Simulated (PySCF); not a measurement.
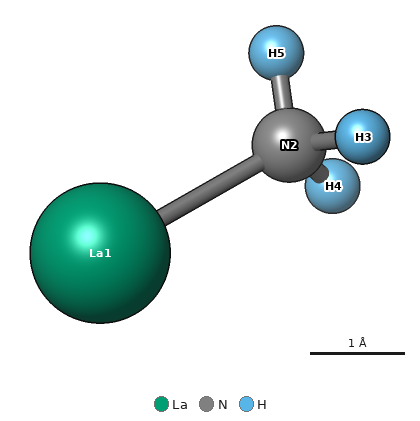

The structure (ball-and-stick view, seen at a tilt; atoms are numbered from 1 in the order of the input). Sticks mark near contacts.

**What a change does: single-point calculation on LaNH₃**

System: LaNH₃, charge +3.
Method of the first run: RKS PBE0, La def2-SVP with ECP46, N def2-SVP, H def2-SVP; non-relativistic Hamiltonian with a scalar-relativistic core potential; density fitting (PySCF 2.14.0).

Text and figures count atoms from 1; the logs count them from 0 in places.

## Input, the first run
```python
mol = gto.M(atom='''
La     0.00000     0.00000    -0.27933
N     -0.00000    -0.00000     2.19839
H      0.94021     0.00004     2.65137
H     -0.47014     0.81423     2.65137
H     -0.47008    -0.81427     2.65137''',
    basis={'La': 'def2-SVP', 'N': 'def2-SVP', 'H': 'def2-SVP'},
    ecp={'La': 'def2-SVP'},
    charge=3, spin=0)
mf = dft.RKS(mol, xc='PBE0')
mf.grids.atom_grid = (50, 194)  # f atoms: at least (60, 302), unpruned
mf = mf.density_fit()  # La def2-universal-JKFIT, N def2-universal-JKFIT, H def2-universal-JKFIT
mf.conv_tol = 1e-08; mf.max_cycle = 55
mf.kernel(dm0)
```

The script is an equivalent of the set-up of the self-consistent field. The run itself was carried out by a driver, which started from the orbitals of the step before it where there was one and computed the further properties.

Launched with:
```bash
OMP_NUM_THREADS=2 python <driver script>
```

Hardware: 2 threads of Intel Xeon @ 2.50GHz (Skylake/Cascade Lake), 189 GiB of memory available, shared host.

## Output (the first run)
```
init E= -79.0695534704114
  HOMO = -1.48545769457532  LUMO = -0.924372341086241  gap/eV = 15.26791
cycle= 1 E= -84.6919846907572  delta_E= -5.62  |g|= 3.02  |ddm|= 2.75
cycle= 2 E= -75.7432151765301  delta_E= 8.95  |g|=  3.2  |ddm|= 4.98
  HOMO = -1.13955679752633  LUMO = -0.90919121177697  gap/eV = 6.26857
cycle= 3 E= -86.0071029809235  delta_E= -10.3  |g|= 1.62  |ddm|= 4.76
  HOMO = -1.23165879694927  LUMO = -0.652774151941337  gap/eV = 15.75225
cycle= 4 E= -86.5165575104169  delta_E= -0.509  |g|=    1  |ddm|=  1.3
  HOMO = -0.984170680783578  LUMO = -0.72517358188389  gap/eV = 7.04767
cycle= 5 E= -86.7740610615048  delta_E= -0.258  |g|= 0.127  |ddm|= 1.04
  HOMO = -0.971740432141104  LUMO = -0.716318684564016  gap/eV = 6.95038
cycle= 6 E= -86.7793022391773  delta_E= -0.00524  |g|= 0.0388  |ddm|= 0.218
  HOMO = -0.977624197273911  LUMO = -0.719075747398376  gap/eV = 7.03546
cycle= 7 E= -86.7796902468521  delta_E= -0.000388  |g|= 0.00842  |ddm|= 0.0467
  HOMO = -0.978783760970195  LUMO = -0.717609872099413  gap/eV = 7.10690
cycle= 8 E= -86.7797108484255  delta_E= -2.06e-05  |g|= 0.000731  |ddm|= 0.00961
  HOMO = -0.978911433242537  LUMO = -0.717450468398412  gap/eV = 7.11472
cycle= 9 E= -86.7797109991699  delta_E= -1.51e-07  |g|= 0.000109  |ddm|= 0.000913
  HOMO = -0.978933426822884  LUMO = -0.717467343555268  gap/eV = 7.11485
cycle= 10 E= -86.7797110027602  delta_E= -3.59e-09  |g|= 9.8e-06  |ddm|= 0.000146
  HOMO = -0.978934602204738  LUMO = -0.717464868668806  gap/eV = 7.11495
Extra cycle  E= -86.7797110027664  delta_E= -6.17e-12  |g|= 1.14e-05  |ddm|= 2.34e-05
converged SCF energy = -86.7797110027664
```

The input of the second run differs as follows (lines with − go, lines with + come):
```diff
-La     0.00000     0.00000    -0.27933
-N     -0.00000    -0.00000     2.19839
-H      0.94021     0.00004     2.65137
-H     -0.47014     0.81423     2.65137
-H     -0.47008    -0.81427     2.65137''',
+La     0.00000     0.00000     0.00000
+N      0.00000     0.00000     2.62000
+H      0.93920     0.00000     3.01800
+H     -0.46960     0.81330     3.01800
+H     -0.46960    -0.81330     3.01800''',
```

Predict how the results change.

With the same method and basis, the second run lies 2.4 kcal/mol higher. The HOMO goes from −26.64 to −25.89 eV. The LUMO goes from −19.52 to −19.64 eV. The number of SCF iterations is the same. On the same kind of shared host the second run took about 3.3 times as long.

## Output (the second run)
```
init E= -79.0781520498013
  HOMO = -1.4671962745796  LUMO = -0.909641868864824  gap/eV = 15.17183
cycle= 1 E= -84.7496462543745  delta_E= -5.67  |g|= 2.99  |ddm|= 2.73
cycle= 2 E= -75.4638626607573  delta_E= 9.29  |g|= 3.23  |ddm|= 4.97
  HOMO = -1.12063372041736  LUMO = -0.888295543962683  gap/eV = 6.32224
cycle= 3 E= -86.0548392223774  delta_E= -10.6  |g|= 1.55  |ddm|= 4.72
  HOMO = -1.18972377863496  LUMO = -0.650990437687482  gap/eV = 14.65968
cycle= 4 E= -86.5506807644589  delta_E= -0.496  |g|= 0.909  |ddm|= 1.28
  HOMO = -0.946961467590292  LUMO = -0.731569877565325  gap/eV = 5.86110
cycle= 5 E= -86.770835244886  delta_E= -0.22  |g|= 0.125  |ddm|= 1.03
  HOMO = -0.942705218152959  LUMO = -0.722150895638589  gap/eV = 6.00159
cycle= 6 E= -86.775629187733  delta_E= -0.00479  |g|= 0.0351  |ddm|= 0.196
  HOMO = -0.949797962873994  LUMO = -0.723344767914861  gap/eV = 6.16211
cycle= 7 E= -86.775933497427  delta_E= -0.000304  |g|= 0.00951  |ddm|= 0.0371
  HOMO = -0.951362675653108  LUMO = -0.721662921877057  gap/eV = 6.25045
cycle= 8 E= -86.7759591017463  delta_E= -2.56e-05  |g|= 0.00063  |ddm|= 0.0109
  HOMO = -0.951433766197056  LUMO = -0.721570651143023  gap/eV = 6.25489
cycle= 9 E= -86.7759592360135  delta_E= -1.34e-07  |g|= 8.01e-05  |ddm|= 0.00089
  HOMO = -0.951442855659309  LUMO = -0.721590827621624  gap/eV = 6.25459
cycle= 10 E= -86.7759592380326  delta_E= -2.02e-09  |g|= 8.32e-06  |ddm|= 0.00013
  HOMO = -0.951443009114186  LUMO = -0.721588762689393  gap/eV = 6.25465
Extra cycle  E= -86.7759592380395  delta_E= -6.96e-12  |g|= 8.89e-06  |ddm|= 1.96e-05
converged SCF energy = -86.7759592380395
```

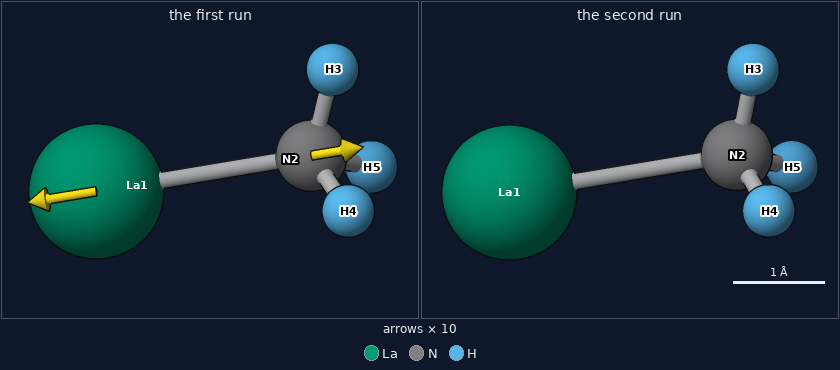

The two input geometries at one scale (ball-and-stick view, seen at a tilt). The yellow arrows on the first give the shifts of the atoms after the best rigid fit, magnified 10 times. The atom that moves furthest after the best rigid fit is La1 (0.081 Å). Largest moves by element: La 0.081 Å, N 0.061 Å, H 0.007 Å. Among the contacts that change: La1–N2 2.478 → 2.620 Å, N2–H3 1.044 → 1.020 Å.

## The two runs side by side

| quantity | the first run | the second run |
| --- | --- | --- |
| outcome | converged | converged |
| total energy (hartree) | −86.779711 | −86.775959 |
| HOMO (eV) | −26.64 | −25.89 |
| LUMO (eV) | −19.52 | −19.64 |
| SCF iterations | 10 | 10 |
| basis functions | 61 | 61 |
| wall time (shared host) | 2.8 s | 9.2 s |
